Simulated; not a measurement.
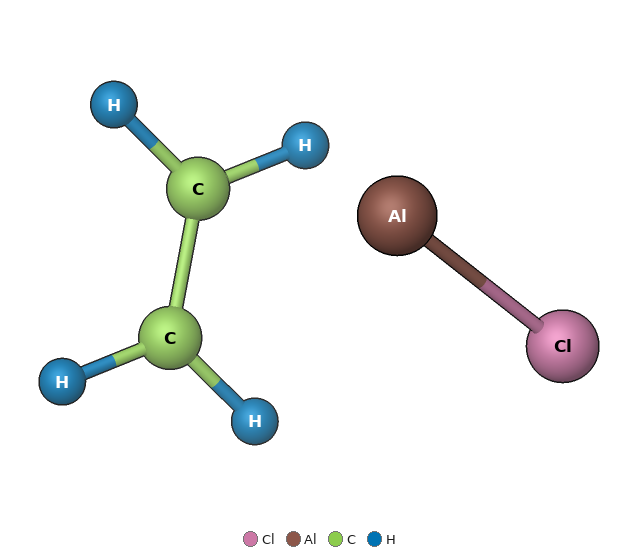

The geometry was computed by an optimisation with PBE0-D4/def2-TZVP. No frequency run is at hand to confirm it as a minimum. Properties computed with RKS PBE0-D4/def2-TZVPP.

What does the calculation give?

The species is C₂H₄AlCl.
- HOMO energy (Kohn–Sham orbital): −6.51 eV
- LUMO energy (Kohn–Sham orbital): −1.64 eV
- HOMO–LUMO gap: 4.86 eV
- dispersion correction: −16.2 kJ/mol

Time and hardware: the PBE0-D4/def2-TZVPP run behind this (8 atoms in its input) took 2.8 s on 2 threads of Arm Neoverse V2. The host was shared with other jobs. The program was a development build.
